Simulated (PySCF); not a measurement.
**C4H13NOSi: density, localisation and related maps**

```xyz
20

C     2.3055   -1.4818    0.4030
C     1.8359   -0.0338    0.3546
O     0.9977    0.1609   -0.7521
Si   -0.4297    0.9220   -0.8701
N    -0.2421    2.5918   -0.4534
C    -1.7640    0.2733    0.3261
C    -2.0990   -1.1964    0.0958
H     2.7784   -1.7482   -0.5387
H     1.4575   -2.1437    0.5616
H     3.0181   -1.6170    1.2126
H     2.6976    0.6375    0.2499
H     1.3171    0.2225    1.2838
H    -0.7015    0.5910   -2.2681
H    -1.0553    3.1848   -0.4337
H     0.5291    3.0924   -0.8666
H    -1.4267    0.4000    1.3575
H    -2.6785    0.8596    0.2312
H    -1.2030   -1.8090    0.1656
H    -2.8173   -1.5558    0.8322
H    -2.5252   -1.3394   -0.8944
```

Geometry: GFN2-xTB.

The calculation used PBE0/pcSseg-1, SCF density, gas phase, non-relativistic in PySCF.

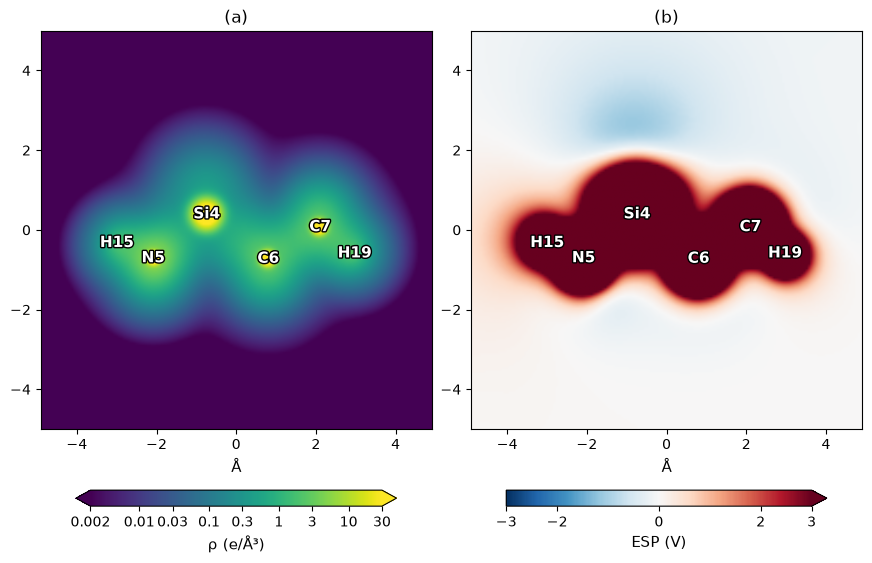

Figure 1. (a) electron density; (b) electrostatic potential on the plane of atoms N5, Si4 and C6.

Describe what can be read from this map.

Answer. Atoms in the plane: Si, N, C and H. C–C (1.52 Å): ρ at the midpoint is about 1.6 e/Å³. Si–N (1.73 Å): ρ is about 1.1 e/Å³ halfway. C–Si (1.91 Å): ρ at the midpoint is about 0.94 e/Å³. N–H (1.01 Å): ρ is about 2.8 e/Å³ halfway. C–H (1.09 Å): the density is about 2 e/Å³ at the midpoint. In this plane, outside the dense part of the molecule, the potential is most negative (−1.1 V) near H13, which lies off the plane.

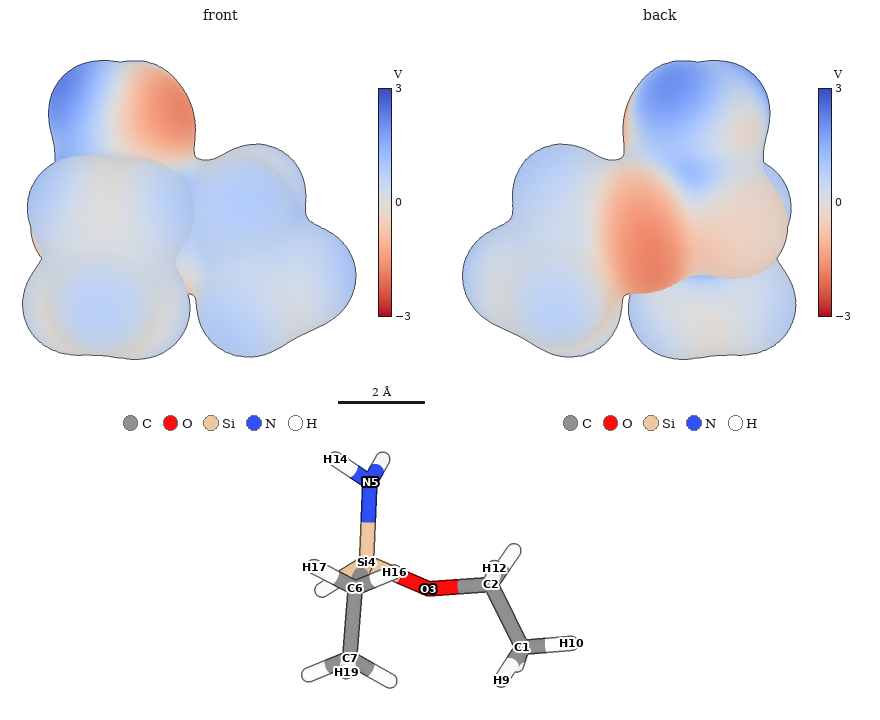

Figure 2. The molecular electrostatic potential painted on the density surface at 0.004 e/bohr³, seen from the front and from behind; the colour scale runs from red (negative) to blue (positive). The bare structure is drawn below in the same view.

Which sites attract a positive test charge, and which a negative one?

Answer. A positive charge is drawn to the negative regions and a negative charge to the positive ones. The most negative region (about −1.7 V) lies over O3 and N5, the most positive (about +2.0 V) over H14 and H15.

What dipole moment does the calculation give?

Answer. Its dipole moment is 1.34 D.

The PBE0/pcSseg-1 NMR shielding run behind this (20 atoms in its input) took 54 s of wall time on one thread of Intel Xeon Platinum 8488C, with a peak memory of 0.93 GiB. The host was shared with other jobs.
